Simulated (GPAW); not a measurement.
# Deformation density of ZnNi₃C

ZnNi₃C (space group Pm3̄m, No. 221), a = 3.784 Å. Plotted is the PBE density from GPAW (a 550 eV cutoff and 6 × 6 × 6 k-points) minus the superposed densities of free spherical atoms, in a plane that holds the shortest Ni–C distance. The geometry is the one relaxed with PBE. The run is spin-polarised and started ferromagnetic. Red marks more electrons than in the free atoms, blue fewer; grey discs hide the 0.65 Å about each nucleus in or near the plane.

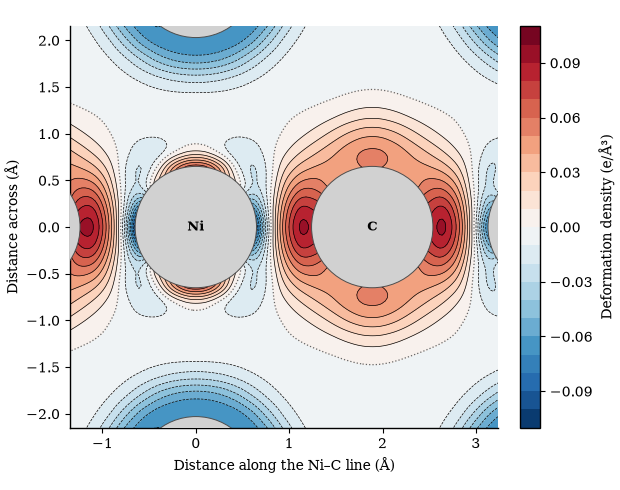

## Questions

1. Does electron density gather or thin out halfway between Ni and C?
2. What would the map show for atoms that didn't interact?
3. How far apart are Ni and C?

## Answers

1. It gathers: the map stands at 0.062 e/Å³ there.
2. Zero everywhere, since the free atoms' density is taken off.
3. 1.89 Å, read along the horizontal axis.

Summed over the region nearest to each atom, the charges are C −0.29 e, Ni −0.02 e and Zn +0.35 e (positive: electrons lost). The structure is taken as given: this run doesn't tell whether it is the form that the compound takes at room conditions.

Unless a measurement is named, the values are calculated.

Cost of the run (GPAW, SCF and density, PBE, spin-polarised, ZnNi3C, 5 atoms, k-mesh 6×6×6, cutoff 550 eV): 52 s of wall time on 4 MPI ranks of Arm Neoverse N1, shared host.
